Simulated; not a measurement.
```sh
dft run in.yaml --threads 2 --pin off --events-out ev --progress --plain --max-ram 4352MiB
```

```yaml
crystal:
  periodic: [false, false, false]
  atoms:
    - {symbol: Si, position_ang: [-1.026634, 0.617258, -0.589982]}
    - {symbol: C, position_ang: [0.461059, -0.027180, -1.048082]}
    - {symbol: Si, position_ang: [0.728958, -0.489633, 0.688577]}
    - {symbol: H, position_ang: [-2.306887, 1.296151, -0.848755]}
    - {symbol: H, position_ang: [1.048350, -0.144994, -1.946210]}
    - {symbol: H, position_ang: [-0.883904, 0.252218, 0.958484]}
    - {symbol: H, position_ang: [1.530136, 0.347335, 1.602311]}
    - {symbol: H, position_ang: [0.448925, -1.851155, 1.183654]}
basis:
  gaussian: {orbitals: def2-TZVPP}
total_charge: 1
hamiltonian: {xc: {name: B3LYP}, dispersion: d4}
```

Work out the structure from the coordinates.

It has 8 atoms: 1 carbon, 5 hydrogen and 2 silicon (CH₅Si₂⁺). This geometry has Cs symmetry.

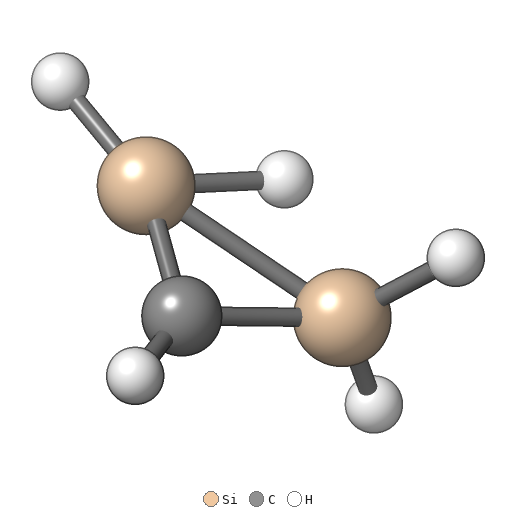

Cost: the B3LYP-D4/def2-TZVPP run behind this (8 atoms in its input) needed 2.1 s of wall time on 2 threads of Intel Xeon Platinum 8488C. The host was shared with other jobs. The program was a development build.
